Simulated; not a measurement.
# Transmission over the surface Brillouin zone: Σ5(310) grain boundary in bcc Mo with N (interstitial)

Electrons pass Σ5(310) grain boundary in bcc Mo with N (interstitial) along the stacking direction (PBE). Each point is one wave vector in the plane, which is kept on the way through; one spin is counted, at the Fermi level. The mesh has 20 × 20 points. The cell repeats in the plane, so there is one such atom to every 16 Å².

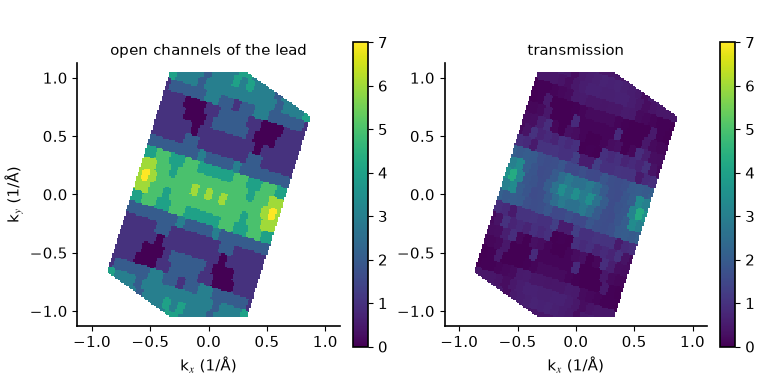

Averaged over the zone the lead offers 2.50 channels a cell and 0.86 passes, 35 %. Over 7 % of the zone the lead has no channel at this energy, so nothing can pass there.

Values given without a source come from calculations.

The run (SCF and transmission, PBE, Mo44N, 45 atoms, k-mesh 8×8×1, cutoff 420 eV) took 18 min on 4 threads of Arm Neoverse V1, shared host.
